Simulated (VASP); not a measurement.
# CoSi: structure and properties in VASP, part 7 of 12

Wanted: the relaxed cell of CoSi and its properties. The start is a computed cell from the Materials Project.

VASP 6.6.1; PBE with D3(BJ), DFT+U (Co d 3 eV), spin-polarised from a ferromagnetic start; plane waves and PAW (Co, Si).

Still holding for the runs below: A U on the itinerant d states of such a compound is hard to justify; it moves the bands at the Fermi level.

So far. Step 5 (Bands along the symmetry lines (PBE + D3(BJ) + U)): Of the bands kept, 2 cross the Fermi level on this path. Step 6 (Density of states (PBE + D3(BJ) + U)): The finer mesh and the other smearing move the Fermi level by -0.04 eV from the 6×6×6 run, a small shift, which tests the Fermi level alone. Of the states within 0.3 eV of the Fermi level, the largest shares in the PAW spheres are Co d 83 %. The rest lies in smaller channels or between the spheres.

## (7) Vibrations at Γ (PBE + D3(BJ) + U)

Zone-centre modes test whether the atoms sit at a minimum within this cell. IBRION = 6 takes the force constants from differences of forces between displaced cells, so the forces must be tight.

INCAR reads:

```
SYSTEM = CoSi
PREC = Accurate
ENCUT = 400
EDIFF = 1E-08
NELM = 100
ISMEAR = 1
SIGMA = 0.2
LREAL = .FALSE.
ALGO = Normal
GGA = PE
IVDW = 12
NBANDS = 43
ISPIN = 2
MAGMOM = 2 2 2 2 0 0 0 0
LDAU = .TRUE.
LDAUTYPE = 2
LDAUL = 2 -1
LDAUU = 3 0
LDAUJ = 0 0
LDAUPRINT = 1
LASPH = .TRUE.
LMAXMIX = 4
LORBIT = 11
LWAVE = .FALSE.
LCHARG = .FALSE.
KPAR = 4
IBRION = 6
NFREE = 2
POTIM = 0.015
ISIF = 2
NSW = 1
```

POSCAR reads:

```
CoSi
1.0
    4.3353836542      0.0000000000      0.0000000000
    0.0000000000      4.3353836542      0.0000000000
    0.0000000000      0.0000000000      4.3353836542
Co Si
4 4
Direct
    0.8542424464      0.6457575536      0.3542424464
    0.6457575536      0.3542424464      0.8542424464
    0.3542424464      0.8542424464      0.6457575536
    0.1457575536      0.1457575536      0.1457575536
    0.1565623114      0.3434376886      0.6565623114
    0.3434376886      0.6565623114      0.1565623114
    0.6565623114      0.1565623114      0.3434376886
    0.8434376886      0.8434376886      0.8434376886
```

KPOINTS reads:

```
Automatic mesh
0
Gamma
7 7 7
0 0 0
```

Potentials, in the order of the species: Co and Si (PBE family, release 64).

Command:

```sh
$ mpirun -np 4 vasp_std
```

Log:

```text
[... set-up lines as in an earlier step ...]
 entering main loop
       N       E                     dE             d eps       ncg     rms          rms(c)
DAV:   1     0.336417550837E+03    0.33642E+03   -0.17981E+04  4128   0.117E+03
DAV:   2    -0.180422204644E+02   -0.35446E+03   -0.32836E+03  4143   0.290E+02
DAV:   3    -0.458723714810E+02   -0.27830E+02   -0.26335E+02  4614   0.975E+01
DAV:   4    -0.466448593654E+02   -0.77249E+00   -0.76783E+00  4896   0.158E+01
DAV:   5    -0.466695324286E+02   -0.24673E-01   -0.24663E-01  5210   0.255E+00    0.311E+01
DAV:   6    -0.509832358125E+02   -0.43137E+01   -0.44104E+01  4898   0.100E+02    0.229E+01
DAV:   7    -0.438091714446E+02    0.71741E+01   -0.24053E+01  4726   0.754E+01    0.818E+00
DAV:   8    -0.438834139073E+02   -0.74242E-01   -0.16033E+00  5234   0.689E+00    0.363E+00
DAV:   9    -0.439537158007E+02   -0.70302E-01   -0.14546E-01  6038   0.408E+00    0.175E+00
DAV:  10    -0.439831187069E+02   -0.29403E-01   -0.55084E-02  5716   0.202E+00    0.768E-01
DAV:  11    -0.439886275728E+02   -0.55089E-02   -0.18967E-02  5811   0.116E+00    0.281E-01
DAV:  12    -0.439898206773E+02   -0.11931E-02   -0.58943E-03  4654   0.633E-01    0.150E-01
DAV:  13    -0.439900107635E+02   -0.19009E-03   -0.38749E-04  5095   0.169E-01    0.521E-02
DAV:  14    -0.439900500836E+02   -0.39320E-04   -0.83950E-05  5065   0.789E-02    0.200E-02
DAV:  15    -0.439900579685E+02   -0.78849E-05   -0.11302E-05  5671   0.303E-02    0.873E-03
DAV:  16    -0.439900590860E+02   -0.11174E-05   -0.44263E-06  4929   0.142E-02    0.381E-03
DAV:  17    -0.439900591379E+02   -0.51891E-07   -0.66052E-07  4668   0.588E-03    0.213E-03
DAV:  18    -0.439900592283E+02   -0.90403E-07   -0.16752E-07  4758   0.417E-03    0.886E-04
DAV:  19    -0.439900592596E+02   -0.31318E-07   -0.31474E-08  3447   0.262E-03    0.329E-04
DAV:  20    -0.439900592653E+02   -0.57203E-08   -0.32101E-08  3357   0.139E-03
   1 F= -.48200593E+02 E0= -.48205490E+02  d E =0.146916E-01  mag=    -0.0000
 Found     2 degrees of freedom:
 Finite differences POTIM= 0.01500 DOF=   2
 bond charge predicted
       N       E                     dE             d eps       ncg     rms          rms(c)
DAV:   1    -0.439878064382E+02    0.22528E-02   -0.91701E-01 30457   0.383E+00    0.132E-01
DAV:   2    -0.439888781461E+02   -0.10717E-02   -0.11906E-02 44079   0.104E+00    0.236E-01
DAV:   3    -0.439885419055E+02    0.33624E-03   -0.26600E-03 34721   0.930E-01    0.110E-01
DAV:   4    -0.439884001692E+02    0.14174E-03   -0.29365E-04 45328   0.267E-01    0.356E-02
DAV:   5    -0.439884128757E+02   -0.12706E-04   -0.15919E-04 45580   0.189E-01    0.588E-02
DAV:   6    -0.439883846542E+02    0.28221E-04   -0.10544E-04 36892   0.188E-01    0.126E-02
DAV:   7    -0.439883837268E+02    0.92744E-06   -0.93330E-06 36380   0.383E-02    0.625E-03
DAV:   8    -0.439883839268E+02   -0.20003E-06   -0.14945E-06 43392   0.125E-02    0.260E-03
DAV:   9    -0.439883840916E+02   -0.16475E-06   -0.82241E-07 38248   0.156E-02    0.444E-03
DAV:  10    -0.439883839439E+02    0.14768E-06   -0.47410E-07 35740   0.128E-02    0.989E-04
DAV:  11    -0.439883839412E+02    0.26816E-08   -0.50415E-08 28886   0.228E-03
   2 F= -.48198949E+02 E0= -.48203844E+02  d E =0.146849E-01  mag=    -0.0000
[...]
3 F= -.48199069E+02 E0= -.48203968E+02  d E =0.146961E-01  mag=    -0.0000
[...]
4 F= -.48199137E+02 E0= -.48204024E+02  d E =0.146616E-01  mag=    -0.0000
 Finite differences progress:
  Degree of freedom:   2/  2
  Displacement:        1/  2
  Total:               3/  4
 bond charge predicted
       N       E                     dE             d eps       ncg     rms          rms(c)
DAV:   1    -0.439882559471E+02    0.36618E-03   -0.10821E-01 29584   0.147E+00    0.213E-01
DAV:   2    -0.439912364704E+02   -0.29805E-02   -0.19880E-02 45136   0.210E+00    0.567E-01
DAV:   3    -0.439885956748E+02    0.26408E-02   -0.87046E-03 36532   0.174E+00    0.108E-01
DAV:   4    -0.439885626030E+02    0.33072E-04   -0.62955E-04 35988   0.195E-01    0.525E-02
DAV:   5    -0.439885679368E+02   -0.53338E-05   -0.16663E-04 38460   0.205E-01    0.507E-02
DAV:   6    -0.439885639204E+02    0.40164E-05   -0.15210E-04 35678   0.225E-01    0.414E-02
DAV:   7    -0.439885507783E+02    0.13142E-04   -0.35021E-05 35944   0.111E-01    0.123E-02
DAV:   8    -0.439885516268E+02   -0.84844E-06   -0.41808E-06 42282   0.190E-02    0.391E-03
DAV:   9    -0.439885518406E+02   -0.21383E-06   -0.21321E-06 35802   0.256E-02    0.611E-03
DAV:  10    -0.439885515457E+02    0.29491E-06   -0.91313E-07 36598   0.176E-02    0.128E-03
DAV:  11    -0.439885515367E+02    0.89894E-08   -0.10240E-07 37850   0.332E-03    0.429E-04
DAV:  12    -0.439885515402E+02   -0.34952E-08   -0.22723E-08 21088   0.155E-03
   5 F= -.48199104E+02 E0= -.48204011E+02  d E =0.147211E-01  mag=    -0.0000
 Finite differences progress:
  Degree of freedom:   2/  2
  Displacement:        2/  2
  Total:               4/  4
```

Wall time 14 min (4 MPI ranks of AMD EPYC 7R43, shared host); peak memory 3.7 GiB.

OUTCAR, selected parts (step 7):

```text
   NELECT =      52.0000    total number of electrons

 Edisp (eV)   -4.21051

atom =   1  type =  1  l = 2

 onsite density matrix

spin component  1

  0.7680  0.0147 -0.0108 -0.0148  0.0047
  0.0147  0.7678  0.0013 -0.0149 -0.0119
 -0.0108  0.0013  0.7991 -0.0097 -0.0000
 -0.0148 -0.0149 -0.0097  0.7677 -0.0070
  0.0047 -0.0119 -0.0000 -0.0070  0.7992

spin component  2

 occupancies and eigenvectors

  o =  0.7486  v =  0.1715  0.5775  0.1653  0.7485  0.2225  0.0000  0.0000  0.0000  0.0000  0.0000      0.0000  0.0000  0.0000  0.0000  0.0000  0.0000  0.0000  0.0000  0.0000  0.0000
  o =  0.7486  v =  0.0000  0.0000  0.0000  0.0000  0.0000  0.1715  0.5775  0.1653  0.7485  0.2225      0.0000  0.0000  0.0000  0.0000  0.0000  0.0000  0.0000  0.0000  0.0000  0.0000
  o =  0.7489  v =  0.0000  0.0000  0.0000  0.0000  0.0000  0.7644 -0.5321  0.2238  0.2350 -0.1652      0.0000  0.0000  0.0000  0.0000  0.0000  0.0000  0.0000  0.0000  0.0000  0.0000
  o =  0.7489  v =  0.7644 -0.5321  0.2238  0.2350 -0.1652  0.0000  0.0000  0.0000  0.0000  0.0000      0.0000  0.0000  0.0000  0.0000  0.0000  0.0000  0.0000  0.0000  0.0000  0.0000
  o =  0.7974  v =  0.0000  0.0000  0.0000  0.0000  0.0000  0.5815  0.5720 -0.0064 -0.5782  0.0169      0.0000  0.0000  0.0000  0.0000  0.0000  0.0000  0.0000  0.0000  0.0000  0.0000
  o =  0.7974  v =  0.5815  0.5720 -0.0064 -0.5782  0.0169  0.0000  0.0000  0.0000  0.0000  0.0000      0.0000  0.0000  0.0000  0.0000  0.0000  0.0000  0.0000  0.0000  0.0000  0.0000
  o =  0.8034  v =  0.0000  0.0000  0.0000  0.0000  0.0000 -0.1972  0.0110  0.9579 -0.1960  0.0714      0.0000  0.0000  0.0000  0.0000  0.0000  0.0000  0.0000  0.0000  0.0000  0.0000
  o =  0.8034  v = -0.1972  0.0110  0.9579 -0.1960  0.0714  0.0000  0.0000  0.0000  0.0000  0.0000      0.0000  0.0000  0.0000  0.0000  0.0000  0.0000  0.0000  0.0000  0.0000  0.0000
  o =  0.8034  v =  0.0000  0.0000  0.0000  0.0000  0.0000  0.0963 -0.2368 -0.0710 -0.1085  0.9580      0.0000  0.0000  0.0000  0.0000  0.0000  0.0000  0.0000  0.0000  0.0000  0.0000
  o =  0.8034  v =  0.0963 -0.2368 -0.0711 -0.1085  0.9580  0.0000  0.0000  0.0000  0.0000  0.0000      0.0000  0.0000  0.0000  0.0000  0.0000  0.0000  0.0000  0.0000  0.0000  0.0000

atom =   2  type =  1  l = 2

 onsite density matrix

spin component  1

  0.7672 -0.0149 -0.0108  0.0145  0.0046
 -0.0149  0.7674 -0.0013 -0.0142  0.0117
 -0.0108 -0.0013  0.7988  0.0099  0.0003
  0.0145 -0.0142  0.0099  0.7677  0.0074
  0.0046  0.0117  0.0003  0.0074  0.7992

spin component  2

 occupancies and eigenvectors

  o =  0.7482  v =  0.7667  0.5268  0.2255 -0.2431 -0.1570  0.0000  0.0000  0.0000  0.0000  0.0000      0.0000  0.0000  0.0000  0.0000  0.0000  0.0000  0.0000  0.0000  0.0000  0.0000
  o =  0.7482  v =  0.0000  0.0000  0.0000  0.0000  0.0000  0.7667  0.5268  0.2255 -0.2431 -0.1570      0.0000  0.0000  0.0000  0.0000  0.0000  0.0000  0.0000  0.0000  0.0000  0.0000
  o =  0.7490  v =  0.1608 -0.5808  0.1666 -0.7457  0.2301  0.0000  0.0000  0.0000  0.0000  0.0000      0.0000  0.0000  0.0000  0.0000  0.0000  0.0000  0.0000  0.0000  0.0000  0.0000
  o =  0.7490  v =  0.0000  0.0000  0.0000  0.0000  0.0000  0.1608 -0.5808  0.1666 -0.7457  0.2301      0.0000  0.0000  0.0000  0.0000  0.0000  0.0000  0.0000  0.0000  0.0000  0.0000
  o =  0.7965  v =  0.0000  0.0000  0.0000  0.0000  0.0000 -0.5815  0.5828  0.0224 -0.5666  0.0249      0.0000  0.0000  0.0000  0.0000  0.0000  0.0000  0.0000  0.0000  0.0000  0.0000
  o =  0.7965  v = -0.5815  0.5828  0.0224 -0.5666  0.0249  0.0000  0.0000  0.0000  0.0000  0.0000      0.0000  0.0000  0.0000  0.0000  0.0000  0.0000  0.0000  0.0000  0.0000  0.0000
  o =  0.8028  v =  0.0000  0.0000  0.0000  0.0000  0.0000  0.2167  0.1540 -0.7731 -0.0694  0.5717      0.0000  0.0000  0.0000  0.0000  0.0000  0.0000  0.0000  0.0000  0.0000  0.0000
[...]
3.703469  2.799607  1.535777     0.076554    0.152646    0.103348
      2.799607  1.535777  3.703469     0.008664    0.159067   -0.120092
      1.535777  3.703469  2.799607    -0.014709   -0.098110    0.127062
      0.631915  0.631915  0.631915     0.053181   -0.091689   -0.143806
      0.678758  1.488934  2.846450    -0.197960    0.250116    0.463353
      1.488934  2.846450  0.678758    -0.325051    0.131048   -0.439110
      2.846450  0.678758  1.488934     0.108417   -0.219304    0.023566
      3.656626  3.656626  3.656626     0.235509   -0.338372    0.000677

   8 f  =   10.207218 THz    64.133841 2PiTHz  340.476138 cm-1    42.213642 meV
             X         Y         Z           dx          dy          dz
      3.703469  2.799607  1.535777    -0.224206   -0.139792    0.084415
      2.799607  1.535777  3.703469     0.224206    0.139792    0.084415
      1.535777  3.703469  2.799607    -0.224206    0.139792   -0.084415
      0.631915  0.631915  0.631915     0.224206   -0.139792   -0.084415
      0.678758  1.488934  2.846450    -0.308349   -0.277555    0.030793
      1.488934  2.846450  0.678758     0.308349    0.277555    0.030793
      2.846450  0.678758  1.488934    -0.308349    0.277555   -0.030793
      3.656626  3.656626  3.656626     0.308349   -0.277555   -0.030793

   9 f  =   10.207218 THz    64.133841 2PiTHz  340.476138 cm-1    42.213642 meV
             X         Y         Z           dx          dy          dz
      3.703469  2.799607  1.535777     0.031972   -0.178182   -0.210154
      2.799607  1.535777  3.703469    -0.031972    0.178182   -0.210154
      1.535777  3.703469  2.799607     0.031972    0.178182    0.210154
      0.631915  0.631915  0.631915    -0.031972   -0.178182    0.210154
      0.678758  1.488934  2.846450     0.142468   -0.195804   -0.338272
      1.488934  2.846450  0.678758    -0.142468    0.195804   -0.338272
      2.846450  0.678758  1.488934     0.142468    0.195804    0.338272
      3.656626  3.656626  3.656626    -0.142468   -0.195804    0.338272

  10 f  =   10.058169 THz    63.197339 2PiTHz  335.504399 cm-1    41.597225 meV
             X         Y         Z           dx          dy          dz
      3.703469  2.799607  1.535777     0.179693   -0.204443   -0.029470
      2.799607  1.535777  3.703469     0.155538   -0.227458    0.076711
      1.535777  3.703469  2.799607     0.257139    0.018908    0.183343
      0.631915  0.631915  0.631915     0.281293   -0.004107   -0.136102
      0.678758  1.488934  2.846450    -0.250103    0.003421    0.138588
      1.488934  2.846450  0.678758    -0.279502    0.026759   -0.207004
      2.846450  0.678758  1.488934    -0.382531    0.275271   -0.077218
      3.656626  3.656626  3.656626    -0.353132    0.298609    0.008802

  11 f  =   10.058169 THz    63.197339 2PiTHz  335.504399 cm-1    41.597225 meV
             X         Y         Z           dx          dy          dz
      3.703469  2.799607  1.535777    -0.000971    0.048034    0.294457
      2.799607  1.535777  3.703469    -0.221231   -0.161834    0.136328
      1.535777  3.703469  2.799607    -0.132535   -0.020228    0.229416
      0.631915  0.631915  0.631915     0.087725   -0.230096    0.201369
    [... 144 further lines ...]
      1.488934  2.846450  0.678758    -0.276886   -0.055485   -0.031127
      2.846450  0.678758  1.488934    -0.276888   -0.055462   -0.031132
      3.656626  3.656626  3.656626    -0.276886   -0.055463   -0.031136

 ELASTIC MODULI CONTR FROM IONIC RELAXATION (kBar)
 Direction    XX          YY          ZZ          XY          YZ          ZX
 --------------------------------------------------------------------------------
 XX         -75.8691    -32.6522    -32.6522     -0.0000     -0.0000      0.0000
 YY         -32.6522    -75.8691    -32.6522      0.0000     -0.0000      0.0000
 ZZ         -32.6522    -32.6522    -75.8691     -0.0000     -0.0000      0.0000
 XY          -0.0000      0.0000     -0.0000    -96.0632      0.0000     -0.0000
 YZ          -0.0000     -0.0000     -0.0000      0.0000    -96.0632     -0.0000
 ZX           0.0000      0.0000      0.0000     -0.0000     -0.0000    -96.0632
 --------------------------------------------------------------------------------

 magnetization (x)
# of ion       s       p       d       tot
------------------------------------------
    1       -0.000   0.000  -0.000  -0.000
    2       -0.000   0.000  -0.000  -0.000
    3       -0.000   0.000  -0.000  -0.000
    4       -0.000   0.000  -0.000  -0.000
    5        0.000   0.000   0.000   0.000
    6        0.000   0.000   0.000   0.000
    7        0.000   0.000   0.000   0.000
    8        0.000   0.000   0.000   0.000
--------------------------------------------------
tot          0.000   0.000  -0.000  -0.000

[... 8 parts as in an earlier step ...]

[... 9 further parts left out ...]
[key lines of the parts left out:]
E-fermi :  12.8388
```

The magnetic state follows from one typed start and may not be the lowest. The last energy, forces, stress and levels in OUTCAR belong to the last displaced cell, not to the cell of POSCAR.

This step gave:

```
bands                     : 43
irreducible k-points      : 24
pressure of the cell      : -0.04426 GPa
largest force of the cell : 0.006296 eV/Å
```

Modes at Γ, with each element's share of the kinetic energy:

```csv
mode,frequency (cm⁻¹),symmetry,Co %,Si %
1,-0.1,acoustic,68,32
2,-0.1,acoustic,68,32
3,-0.1,acoustic,68,32
4,213.1,A,100,0
5,226.7,E,69,31
6,226.7,E,69,31
7,241.0,T,78,22
8,241.0,T,78,22
9,241.0,T,78,22
10,261.8,T,91,9
11,261.8,T,91,9
12,261.8,T,91,9
13,335.5,T,35,65
14,335.5,T,35,65
15,335.5,T,35,65
16,340.5,E,31,69
17,340.5,E,31,69
18,383.3,T,14,86
19,383.3,T,14,86
20,383.3,T,14,86
21,383.9,A,0,100
22,453.8,T,15,85
23,453.8,T,15,85
24,453.8,T,15,85
```

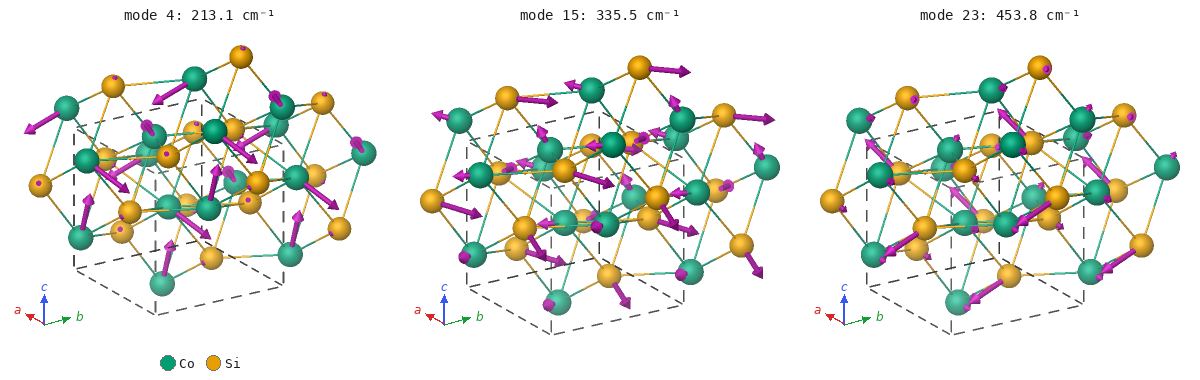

Displacement patterns of modes 4, 15 and 23 at Γ; arrows are exaggerated. 2×2×1 cells are drawn.

The three acoustic modes lie within 0.1 cm⁻¹ of zero, and all others are real. By the characters of their eigenvectors the optical modes sort into (cm⁻¹) Raman active: A 213, E 227, T 241, T 262, T 336, E 340, T 383, A 384, T 454; infrared active: T 241, T 262, T 336, T 383, T 454.

(Part 7 of 12 ends here.)

[Lines on the potential files, build, host, timing and source positions are cut from VASP's logs without a mark.]

[Logs are printed without paths, hosts, clocks, repeated set-up lines and the standing remarks that a program may print on its own settings, such as how far it seeks lower states.]

[Hosts, paths, dates, database ids (printed as entryN), source tags and the programs' standing remarks are cut or masked in the printed files.]

[A measured line is paired with the nearest computed mode of its activity, which favours agreement.]

[In band tables of VASP the shares of atoms and orbitals are scaled to a sum of 1 inside the atoms' spheres.]
